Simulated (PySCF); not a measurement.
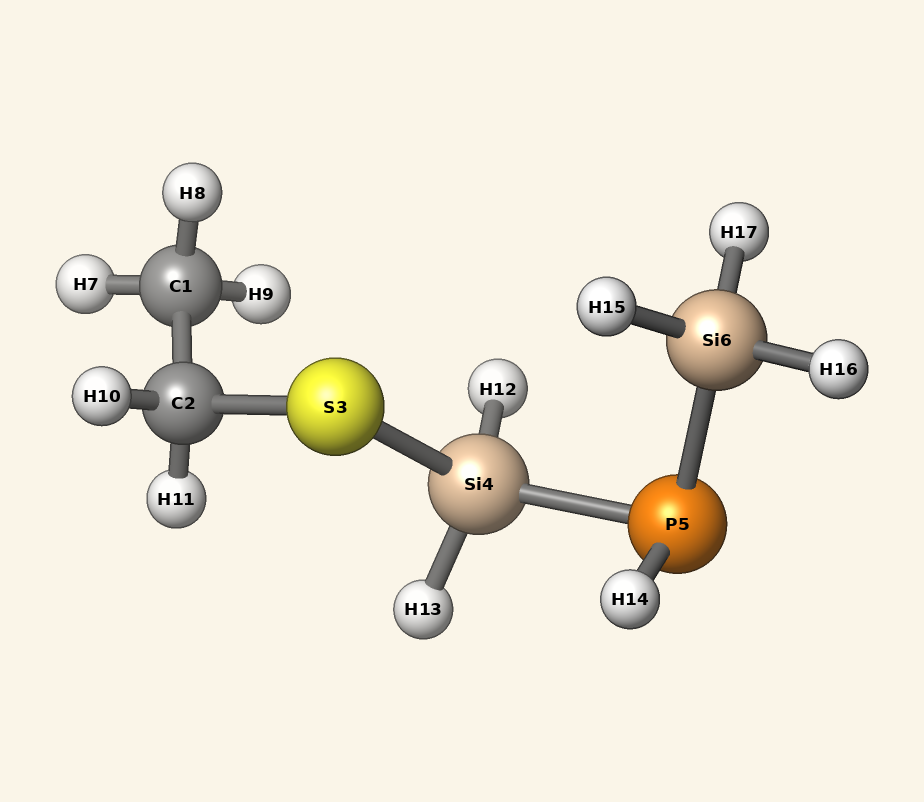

The geometry was computed by an optimisation with GFN2-xTB. No frequency run is at hand to confirm it as a minimum. Method: B3LYP/pcJ-1 indirect spin-spin coupling, non-relativistic, gas phase (PySCF 2.14.0). Isotopes: 13C, 1H, 31P, 33S, 29Si.

Give the spin–spin coupling constants of these pairs, with the number of bonds between them: P5/H14, S3/P5, P5/H12, S3/Si6, Si4/H16, Si4/H10.

```tsv
pair	bonds apart	J (Hz)
P5, H14	1	211.1
S3, P5	2	−6.6
P5, H12	2	40.2
S3, Si6	3	−3.6
Si4, H16	3	−12.9
Si4, H10	3	−10.5
```

The geometry is semi-empirical. Around P, Si such bond lengths and angles can be off by a tenth of an ångström or more and by several degrees, and values that hang on the shape move with them.

Run time: the B3LYP/pcJ-1 indirect spin-spin coupling run behind this (17 atoms in its input) took 4.1 min (wall time) on one thread of Arm Neoverse N1, with a peak memory of 1.3 GiB. The host was shared with other jobs.
